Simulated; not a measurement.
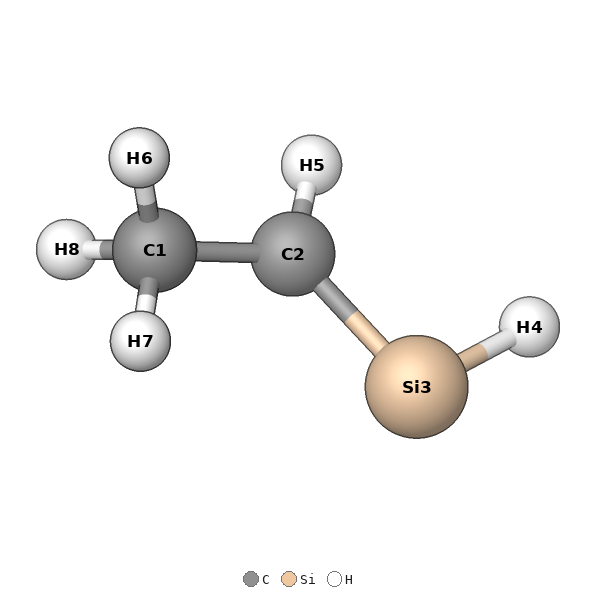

The atoms are numbered. State: charge −1, singlet. The geometry was computed by an optimisation with PBE-D4/def2-SVPD. No frequency run is at hand to confirm it as a minimum.

Give the bond lengths.

| bond | length (Å) |
| --- | --- |
| C1–C2 | 1.511 |
| C1–H6 | 1.120 |
| C1–H7 | 1.113 |
| C1–H8 | 1.120 |
| C2–Si3 | 1.790 |
| C2–H5 | 1.111 |
| Si3–H4 | 1.575 |

Cost: the run behind this (8 atoms in its input) took 17 s (wall time) on 2 threads of Arm Neoverse V1. The host was shared with other jobs. The program was a development build.
